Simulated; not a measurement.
**A two-dimensional sheet of AlPF₂ of the chair type: a line through an energy map**

Aim: follow the energy of a two-dimensional sheet of AlPF₂ of the chair type (4 atoms in the cell) along one coordinate, thickness: height of F3 above F4, all heights scaled alike, with the other held at lattice constant a of the sheet (both vectors scaled alike) = 4.171 Å.

Program: an electronic-structure code. Level of theory: DFT PBE+D3(BJ), scalar-relativistic, plane waves, PAW. These are calculated values, not measurements.

19 further runs of the same task are left out: 1 that didn't finish, 18 set aside as unsound or not needed.

## 1. The starting structure

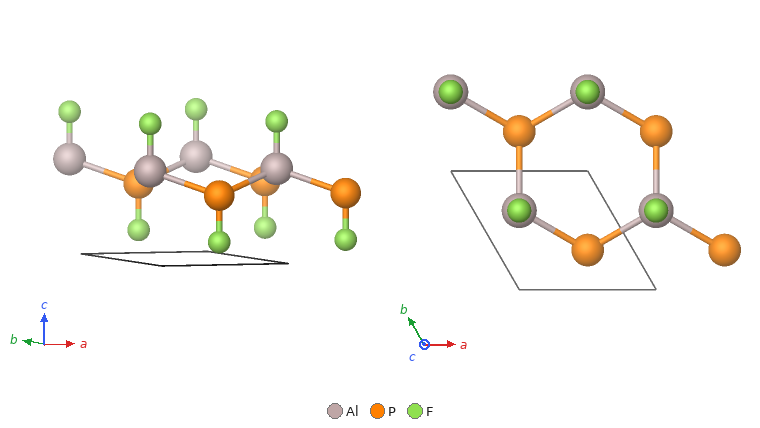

Start, viewed from the side (left, normal up) and from above (right); aluminium light grey, phosphorus orange, fluorine green; 2×2 surface cells, with atoms on the cell's edges repeated; the outline under the slab is one cell, and the vacuum is left out.

As a file:

```cif
data_structure
_symmetry_space_group_name_H-M 'P3m1'
_symmetry_Int_Tables_number 156
_cell_length_a 4.1710
_cell_length_b 4.1710
_cell_length_c 32.0000
_cell_angle_alpha 90.000
_cell_angle_beta 90.000
_cell_angle_gamma 120.000
_cell_volume 482.13
loop_
_atom_site_label
_atom_site_type_symbol
_atom_site_symmetry_multiplicity
_atom_site_Wyckoff_symbol
_atom_site_fract_x
_atom_site_fract_y
_atom_site_fract_z
_atom_site_occupancy
Al1 Al 1 b 0.33333 0.66667 0.51179 1
P1 P 1 c 0.66667 0.33333 0.49005 1
F1 F 1 b 0.33333 0.66667 0.56025 1
F2 F 1 c 0.66667 0.33333 0.44234 1
```

This is the geometry of the first run shown, built on a cell relaxed beforehand with the same method.

## 2. The scan

Atoms count from 1 in the order of the input.

The lattice constant and the thickness of a sheet are varied, nothing relaxed.

The axes are (1) lattice constant a of the sheet (both vectors scaled alike): 7 values from 3.774 to 4.171 Å; (2) thickness: height of F3 above F4, all heights scaled alike: 7 values from 3.773 to 4.298 Å.

Nothing else is relaxed. Points are written as (first, second).

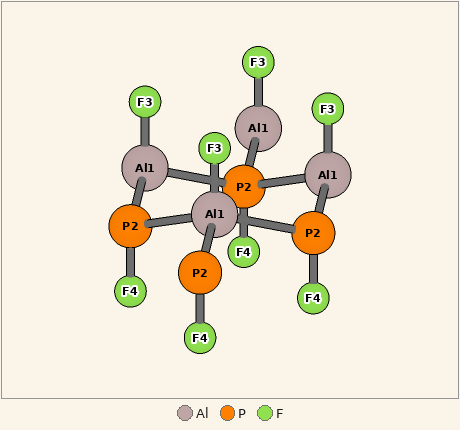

The geometry at (4.171 Å, 3.773 Å).

## 3. Point (4.171 Å, 3.773 Å)

Along c the cell is not periodic, so the sheet has no images above or below.

input.yaml

```yaml
crystal:
  lattice:
    - [4.171, 0.0, 0.0]
    - [-2.0855, 3.6121919592, 0.0]
    - [0.0, 0.0, 32.0]
  atoms:
    - { symbol: Al, position: [0.3333333333, 0.6666666667, 0.5117908201] }
    - { symbol: P, position: [0.6666666667, 0.3333333333, 0.4900455633] }
    - { symbol: F, position: [0.3333333333, 0.6666666667, 0.5602486694] }
    - { symbol: F, position: [0.6666666667, 0.3333333333, 0.4423424194] }
  periodic: [true, true, false]
basis:
  ecutwfc: 420
kpoints:
  mp_grid: { grid: [9, 9, 1] }
hamiltonian:
  xc: pbe
  dispersion: d3bj
scf:
  occupations: { method: gaussian, width: 0.02 }
output:
  forces: true
  stress: true
  eigenvalues: true
```

Launch:

```console
$ dft run input.yaml --threads 1 --pin off --max-ram 3072MiB --backend cpu --events-out ev --progress --plain --runs-dir out
```

What it wrote, shortened:

```text
Warning: RAYON_NUM_THREADS=1 ignored (pool sized by the plan → 1); use --threads N
[...]
Pseudopotentials: kind: paw
Pseudopotential: Al, paw, valence charge 3, recommended cutoff 420 eV (normal), Al.paw
Pseudopotential: P, paw, valence charge 5, recommended cutoff 420 eV (normal), P.paw
Pseudopotential: F, paw, valence charge 7, recommended cutoff 420 eV (normal), F.paw
Functional definition: PBE
[...]
Crystal: 4 atoms, lattice volume = 482.126 Å³
Basis set: ecut = 420 eV, 9269 PW (Γ), exchange–correlation on 60×60×432 points (8 copies of the dense FFT grid, shifted against one another)
Bands: 15, of which v1, the nominal top of the filled ones, is band 11 counted from 1 (10 counted from 0)
Symmetry: 6 space group operations
Space group: P3m1 (ITA 156), of the structure as read, at distance tolerance 7.8e-5 Å
k-points: 12 of 81 (time reversal used)
[...]
SCF iter   1: F=—  HF=-2911.278975 eV  |F-HF|=—  |Δ(HF+E_count)|=         —  Δρ=2.04e-3  dr2=4.09e-2  ethr=1.77e-3  ⟨swp⟩=11.2  Hψ=1585  notcnv=0
[...]
SCF iter   8: F=-2911.270252 eV  HF=-2911.270252 eV  |F-HF|=1.88e-8  |Δ(HF+E_count)|=   2.84e-7  Δρ=9.21e-7  dr2=4.19e-9  ethr=4.55e-10  ⟨swp⟩=12.4  Hψ=1104  notcnv=0
[...]
SCF converged after 8 iterations
Free energy (F): -2911.270252 eV
[...]
E sigma→0 (E₀):  -2911.270252 eV
Fermi energy:    -5.964828 eV
[...]
--- Forces (eV/Å), atoms counted from 1 ---
  atom   1  Al    -0.00000000    -0.00000000    -3.78132844
  atom   2  P      0.00000000     0.00000000     3.71333352
  atom   3  F      0.00000000    -0.00000000     4.09404151
  atom   4  F     -0.00000000     0.00000000    -4.02602270
[...]
--- 2D stress c σ (N/m, compression-positive) ---
       -2.239406       0.000000       0.000000
        0.000000      -2.239406       0.000000
        0.000000       0.000000       0.000000
  P = ½ c Tr σ = -2.2394 N/m
--- Band table (eV; the first three rows and the last of 12) ---
  k-point 0: bands = ["-32.5566", "-29.4994", "-17.2233", "-13.5607", "-12.8809", "-12.8809", "-11.2716", "-10.4144", "-10.4144", "-6.5686", "-6.5686", "-5.3612", "-2.8558", "-1.6366", "-1.6366"]
[...]
  ° read free of the cell's end (the report's vacuum.weakly_bound_levels)
```

Run time: 8.4 s. Hardware: 1 thread of Intel Xeon Platinum 8488C (Sapphire Rapids), shared host; peak memory 0.54 GiB.

This gives gap on the mesh 1.21 eV; ionisation potential 7.50 eV (top face), 5.64 eV (bottom face); electron affinity 6.29 eV (top face), 4.43 eV (bottom face).

## 4. Grid point (4.171 Å, 3.860 Å)

input.yaml

```yaml
crystal:
  lattice:
    - [4.171, 0.0, 0.0]
    - [-2.0855, 3.6121919592, 0.0]
    - [0.0, 0.0, 32.0]
  atoms:
    - { symbol: Al, position: [0.3333333333, 0.6666666667, 0.5120328262] }
    - { symbol: P, position: [0.6666666667, 0.3333333333, 0.4897861548] }
    - { symbol: F, position: [0.3333333333, 0.6666666667, 0.5616080444] }
    - { symbol: F, position: [0.6666666667, 0.3333333333, 0.4409830444] }
  periodic: [true, true, false]
basis:
  ecutwfc: 420
kpoints:
  mp_grid: { grid: [9, 9, 1] }
hamiltonian:
  xc: pbe
  dispersion: d3bj
scf:
  occupations: { method: gaussian, width: 0.02 }
output:
  forces: true
  stress: true
  eigenvalues: true
```

Launch:

```console
$ dft run input.yaml --threads 1 --pin off --max-ram 3072MiB --backend cpu --events-out ev --progress --plain --runs-dir out
```

What it wrote, shortened:

```text
[...]
SCF converged after 8 iterations
Free energy (F): -2911.502388 eV
[...]
E sigma→0 (E₀):  -2911.502388 eV
Fermi energy:    -6.152932 eV
[...]
--- Forces (eV/Å), atoms counted from 1 ---
  atom   1  Al    -0.00000000    -0.00000000    -2.41151667
  atom   2  P      0.00000000     0.00000000     2.36324243
  atom   3  F      0.00000000    -0.00000000     2.47234036
  atom   4  F     -0.00000000     0.00000000    -2.42367676
[...]
--- 2D stress c σ (N/m, compression-positive) ---
       -2.361254       0.000000       0.000000
        0.000000      -2.361254       0.000000
        0.000000       0.000000       0.000000
  P = ½ c Tr σ = -2.3613 N/m
--- Band table (eV; the first three rows and the last of 12) ---
  k-point 0: bands = ["-32.2781", "-29.4582", "-17.3193", "-13.5936", "-12.6988", "-12.6988", "-11.3252", "-10.3874", "-10.3874", "-6.8081", "-6.8081", "-5.4980", "-3.2389", "-1.8358", "-1.8358"]
[...]
```

It took 7.9 s on 1 thread of Intel Xeon Platinum 8488C (Sapphire Rapids), shared host; peak memory 0.54 GiB.

Read from this run: gap on the mesh 1.31 eV; ionisation potential 7.68 eV (top face), 5.93 eV (bottom face); electron affinity 6.37 eV (top face), 4.62 eV (bottom face).

## 5. Grid point (4.171 Å, 3.948 Å)

input.yaml

```yaml
crystal:
  lattice:
    - [4.171, 0.0, 0.0]
    - [-2.0855, 3.6121919592, 0.0]
    - [0.0, 0.0, 32.0]
  atoms:
    - { symbol: Al, position: [0.3333333333, 0.6666666667, 0.512277614] }
    - { symbol: P, position: [0.6666666667, 0.3333333333, 0.4895237646] }
    - { symbol: F, position: [0.3333333333, 0.6666666667, 0.5629830444] }
    - { symbol: F, position: [0.6666666667, 0.3333333333, 0.4396080444] }
  periodic: [true, true, false]
basis:
  ecutwfc: 420
kpoints:
  mp_grid: { grid: [9, 9, 1] }
hamiltonian:
  xc: pbe
  dispersion: d3bj
scf:
  occupations: { method: gaussian, width: 0.02 }
output:
  forces: true
  stress: true
  eigenvalues: true
  write_density: true
  write_potential: true
  elf: true
  volumetric_format: npy
```

Launch:

```console
$ dft run input.yaml --threads 1 --pin off --max-ram 3072MiB --backend cpu --events-out ev --progress --plain --runs-dir out
```

What it wrote, shortened:

```text
Warning: RAYON_NUM_THREADS=1 ignored (pool sized by the plan → 1); use --threads N
[...]
[... 5 set-up lines as earlier in the session ...]
[...]
Crystal: 4 atoms, lattice volume = 482.126 Å³
Basis set: ecut = 420 eV, 9269 PW (Γ), exchange–correlation on 60×60×432 points (8 copies of the dense FFT grid, shifted against one another)
Bands: 15, of which v1, the nominal top of the filled ones, is band 11 counted from 1 (10 counted from 0)
[... 2 set-up lines as earlier in the session ...]
k-points: 12 of 81 (time reversal used)
[...]
SCF iter   1: F=—  HF=-2911.628391 eV  |F-HF|=—  |Δ(HF+E_count)|=         —  Δρ=1.64e-3  dr2=2.26e-2  ethr=1.77e-3  ⟨swp⟩=12.1  Hψ=1621  notcnv=0
[...]
WARN: The output density's exchange-correlation potential varies sharply where the density is thin. Do not read a vacuum level from v_tot or v_xc, or from such a field of the output density. On a cell that repeats whose density bears no net charge and no dipole along the vacuum's axis use [...]
SCF converged after 8 iterations
Free energy (F): -2911.626932 eV
[...]
E sigma→0 (E₀):  -2911.626932 eV
Fermi energy:    -6.341669 eV
[...]
--- Forces (eV/Å), atoms counted from 1 ---
  atom   1  Al    -0.00000000    -0.00000000    -1.28783334
  atom   2  P      0.00000000     0.00000000     1.25685378
  atom   3  F      0.00000000    -0.00000000     1.10742992
  atom   4  F     -0.00000000     0.00000000    -1.07661133
[...]
--- 2D stress c σ (N/m, compression-positive) ---
       -2.462366       0.000000       0.000000
        0.000000      -2.462366       0.000000
        0.000000       0.000000       0.000000
  P = ½ c Tr σ = -2.4624 N/m
--- Band table (eV; the first three rows and the last of 12) ---
  k-point 0: bands = ["-32.0190", "-29.4150", "-17.4291", "-13.6140", "-12.5299", "-12.5299", "-11.3711", "-10.3613", "-10.3613", "-7.0436", "-7.0436", "-5.6399", "-3.6306", "-2.0367", "-2.0367"]
[...]
```

Wall time 12 s (1 thread of Intel Xeon Platinum 8488C (Sapphire Rapids), shared host); peak memory 0.54 GiB.

This gives gap on the mesh 1.40 eV; ionisation potential 7.87 eV (top face), 6.21 eV (bottom face); electron affinity 6.47 eV (top face), 4.81 eV (bottom face).

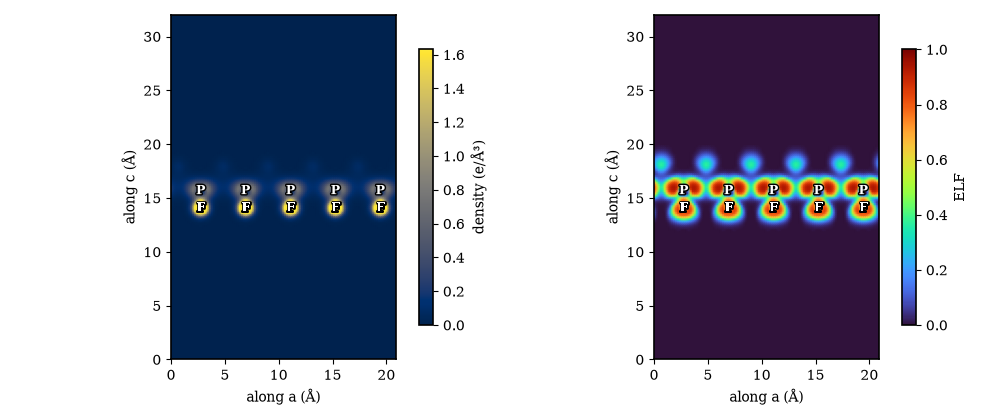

Density (left) and ELF (right) in a lattice plane of the grid's cell (edges 4.17 and 32.00 Å, at 0.333 of the third edge), which holds P and F. Only atoms in the plane are labelled; the density scale stops at 1.63 e/Å³. Both are smooth fields of the valence electrons: close to the nuclei they are not physical.

The highest ELF values outside the cores: 0.97 on the Al–P line, 1.1 Å from Al; 0.85 beside F, off the lines to its neighbours, 0.6 Å from F.

## 6. The same system, input altered

Edit input.yaml of step 5 so:

```diff
@@ -12,3 +12,3 @@
 basis:
-  ecutwfc: 420
+  ecutwfc: "120 eV"
 kpoints:
@@ -20,9 +20,6 @@
   occupations: { method: gaussian, width: 0.02 }
+  max_iter: 80
 output:
   forces: true
+  eigenvalues: true
   stress: true
-  eigenvalues: true
-  write_density: true
-  write_potential: true
-  elf: true
-  volumetric_format: npy
```

Launch:

```console
$ dft run input.yaml --threads 1 --pin off --max-ram 3072MiB --backend cpu --events-out ev --progress --plain --runs-dir out
```

What it wrote, shortened:

```text
Warning: basis.ecutwfc = 120 eV is below the records' recommended 420 eV, and the density's cutoff is lower with it unless basis.ecutrho_ratio is high enough to keep the records' density cutoff: compare with a run at a higher cutoff
Warning: RAYON_NUM_THREADS=1 ignored (pool sized by the plan → 1); use --threads N
[...]
[... 5 set-up lines as earlier in the session ...]
[...]
Crystal: 4 atoms, lattice volume = 482.126 Å³
Basis set: ecut = 120 eV, 1473 PW (Γ), exchange–correlation on 30×30×240 points (8 copies of the dense FFT grid, shifted against one another)
Bands: 15, of which v1, the nominal top of the filled ones, is band 11 counted from 1 (10 counted from 0)
[... 1 set-up line as earlier in the session ...]
[...]
SCF iter   1: F=—  HF=-2827.621971 eV  |F-HF|=—  |Δ(HF+E_count)|=         —  Δρ=2.08e-1  dr2=1.36e2  ethr=1.77e-3  ⟨swp⟩=10.8  Hψ=1486  notcnv=0
[...]
SCF iter  11: F=-2779.547302 eV  HF=-2779.547302 eV  |F-HF|=2.33e-8  |Δ(HF+E_count)|=   4.32e-8  Δρ=2.62e-6  dr2=2.44e-8  ethr=4.55e-10  ⟨swp⟩=11.2  Hψ=1268  notcnv=0
[...]
SCF converged after 11 iterations
Free energy (F): -2779.547302 eV
[...]
E sigma→0 (E₀):  -2779.547302 eV
Fermi energy:    -7.414820 eV
[...]
--- Forces (eV/Å), atoms counted from 1 ---
  atom   1  Al    -0.00000000     0.00000000    -1.24310813
  atom   2  P     -0.00000000     0.00000000    -1.98869050
  atom   3  F      0.00000000    -0.00000000     0.70217662
  atom   4  F      0.00000000     0.00000000     2.53251486
[...]
--- 2D stress c σ (N/m, compression-positive) ---
       -2.913372       0.000000       0.000000
        0.000000      -2.913372       0.000000
        0.000000       0.000000       0.000000
  P = ½ c Tr σ = -2.9134 N/m
--- Band table (eV; the first three rows and the last of 12) ---
  k-point 0: bands = ["-43.6870", "-41.2738", "-19.5093", "-15.6915", "-14.9834", "-14.9834", "-14.0202", "-12.8313", "-12.8313", "-8.1123", "-8.1123", "-6.7176", "-4.1653", "-2.6439", "-2.4979"]
[...]
```

It took 2.2 s on 1 thread of Intel Xeon Platinum 8488C (Sapphire Rapids), shared host; peak memory 0.33 GiB.

(Continued in part 2 of 2.)
